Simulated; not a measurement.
C₃H₉FO₂Si (SMILES C[C@H](CF)[SiH](O)O)

Input

```
basis:
  gaussian:
    orbitals: def2-SVPD
crystal:
  periodic: [false, false, false]
  atoms:
    - {symbol: C, position_ang: [1.808400, 0.574101, 1.951561]}
    - {symbol: C, position_ang: [0.365931, 0.908565, 2.350015]}
    - {symbol: C, position_ang: [-0.022885, 0.282496, 3.674005]}
    - {symbol: F, position_ang: [-0.130232, -1.112168, 3.520912]}
    - {symbol: O, position_ang: [-0.687428, -1.260888, 0.700663]}
    - {symbol: O, position_ang: [-0.412836, 1.199824, -0.365466]}
    - {symbol: Si, position_ang: [-0.840030, 0.366721, 1.003711]}
    - {symbol: H, position_ang: [2.065229, 1.024933, 0.981272]}
    - {symbol: H, position_ang: [1.937711, -0.515524, 1.856164]}
    - {symbol: H, position_ang: [2.529626, 0.936869, 2.703884]}
    - {symbol: H, position_ang: [0.249635, 2.004532, 2.462735]}
    - {symbol: H, position_ang: [0.734835, 0.457383, 4.459134]}
    - {symbol: H, position_ang: [-1.001547, 0.646324, 4.033160]}
    - {symbol: H, position_ang: [-2.242200, 0.697825, 1.410426]}
    - {symbol: H, position_ang: [-0.556018, -1.777645, 1.508433]}
    - {symbol: H, position_ang: [-0.827257, 0.923964, -1.191067]}
hamiltonian:
  xc: {name: PBE0}
output: {forces: true, orbitals: {seedname: orbitals}}
```

Run with:

```sh
dft run input.yaml --threads 4 --pin off --max-ram 7830MiB --events-out events.jsonl --progress --plain --runs-dir runs
```

Geometry: r2SCAN-D4/def2-SVP.

These are results of isolated molecule in a Gaussian basis; Kohn-Sham density functional theory, functional PBE0, not measurements.

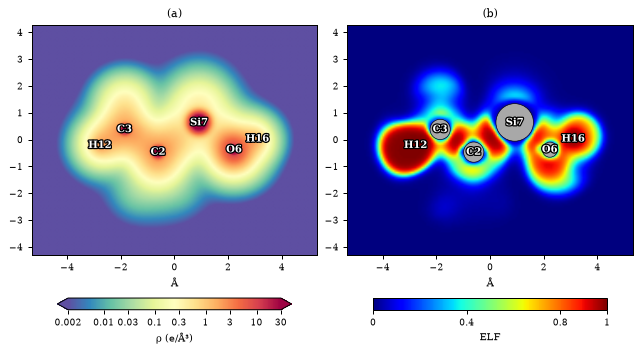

Figure 1. (a) total electron density; (b) ELF on the plane of atoms C2, Si7 and O6. Grey discs cover the atomic cores in the ELF map.

### What do the fields say about this system?

The plane passes through C, O, Si and H nuclei.
C–C (1.52 Å): ρ at the midpoint is about 1.7 e/Å³; the ELF peaks at about 0.95 between the atoms; a shared electron pair.
Si–O (1.66 Å): ρ at the midpoint is about 1.1 e/Å³; the ELF peaks at about 0.90 between the atoms (a shared but strongly polarised pair).
C–Si (1.89 Å): ρ at the midpoint is about 0.98 e/Å³; the ELF peaks at about 0.95 between the atoms (localised, covalent bonding).
O–H (0.96 Å): ρ at the midpoint is about 3.6 e/Å³; the ELF climbs to about 1 towards the hydrogen, as it does in any bond to H (a covalent bond by its length).
C–H (1.11 Å): ρ at the midpoint is about 2 e/Å³; the ELF climbs to about 1 towards the hydrogen; an ordinary covalent bond to hydrogen.
The ELF also peaks beside O6, away from the bonds: lone-pair regions.

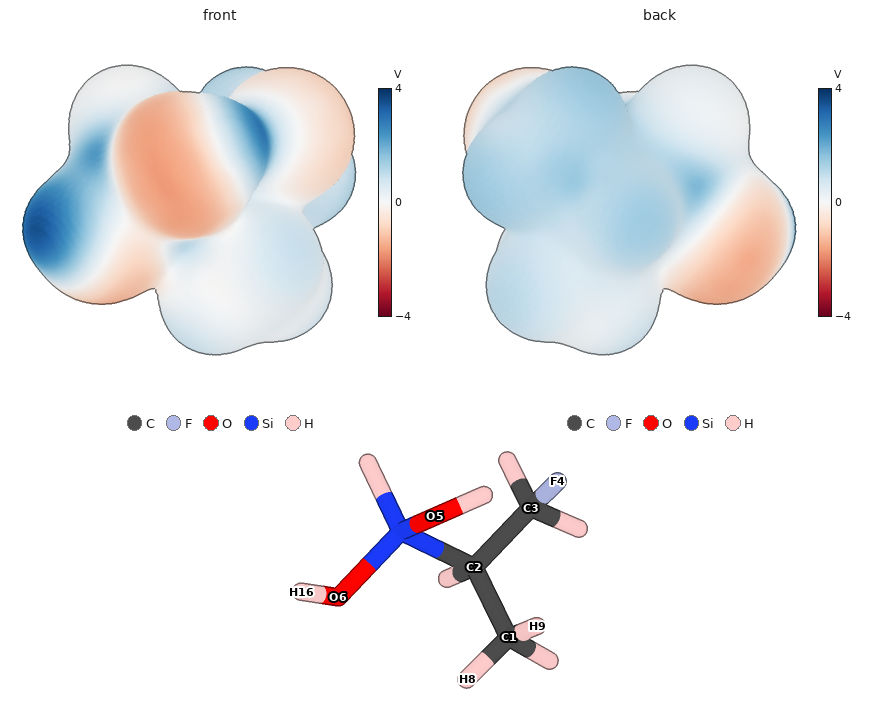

Figure 2. The electrostatic potential painted on the density surface at 0.004 e/bohr³, seen from the front and from behind; the colour scale runs from red (negative) to blue (positive). The bare structure is drawn below in the same view.

### Where is the surface potential most negative and most positive?

The most negative region (about −1.7 V) lies over O5, the most positive (about +3.3 V) over H16. O5 is a likely acceptor of a hydrogen bond.

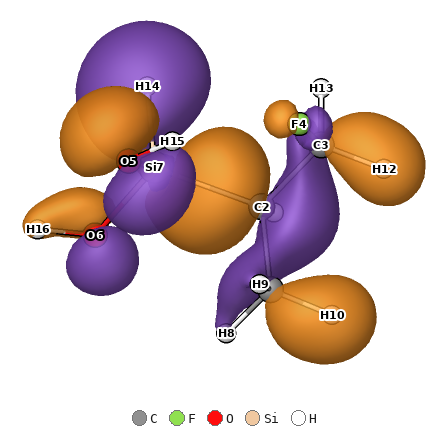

Figure 3. The HOMO at ±0.08 Å⁻³ᐟ² (orange and purple are the two phases), seen at an oblique angle.

### What is the character of this orbital?

By Hirshfeld shares it lies mainly on C2 (about 25 %), Si7 (about 20 %), O5 (about 15 %) and H14 (about 15 %). Its energy is −8.10 eV.

Time and hardware: the run behind this (16 atoms in its input) took 3.6 s (wall time) on 4 threads of Intel Xeon 6975P-C (Granite Rapids). The host was shared, and the program was a development build.
